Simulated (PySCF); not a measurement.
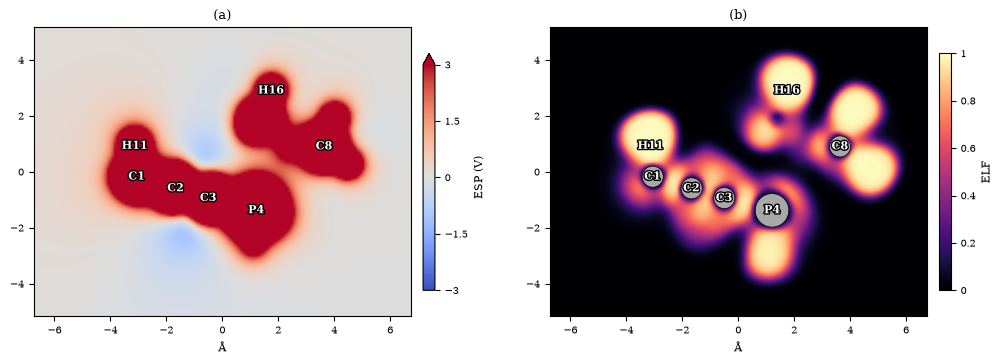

C7H13P. (a) molecular electrostatic potential; (b) electron localisation function on the plane of atoms C2, C1 and H11. Grey discs cover the atomic cores in the ELF map.

Geometry: PBE0-D3(BJ)/def2-SVP.

Method: PBE0/pcSseg-1, SCF density, gas phase, non-relativistic in PySCF.

```xyz
21

C     4.5389   -0.4317   -0.3476
C     3.2672   -0.3790    0.3504
C     2.1975   -0.3412    0.9319
P     0.6631   -0.1071    1.7820
C    -0.5635   -0.8573    0.5811
C    -1.1672    0.1386   -0.4154
C    -0.1077    0.7777   -1.3067
C    -2.0197    1.1947    0.2798
H     4.8952   -1.4677   -0.4615
H     5.3127    0.1358    0.1934
H     4.4490    0.0062   -1.3544
H     0.7647   -1.2480    2.6347
H    -1.3644   -1.2759    1.2143
H    -0.0905   -1.7005    0.0545
H    -1.8363   -0.4549   -1.0656
H    -0.5737    1.4094   -2.0788
H     0.5729    1.4176   -0.7210
H     0.5101    0.0184   -1.8104
H    -2.8272    0.7349    0.8713
H    -2.4839    1.8720   -0.4535
H    -1.4111    1.8079    0.9642
```

Q: Interpret the plot.

A:
- The plane passes through C, P and H nuclei.
- C–C (1.22 Å): the ELF peaks at about 0.85 between the atoms: a short, multiple covalent bond.
- C–P (1.77 Å): the ELF peaks at about 0.95 between the atoms (a shared electron pair).
- C–H (1.10 Å): the ELF climbs to about 1 towards the hydrogen, as it does in any bond to H: a covalent bond by its length.
- Outside the dense part of the molecule the potential is most negative (−1.0 V) near C3.

Cost: the PBE0/pcSseg-1 NMR shielding run behind this (21 atoms in its input) needed 49 s of wall time on one thread of Arm Neoverse V1, with a peak memory of 0.96 GiB. The host was shared, so the time is rough.
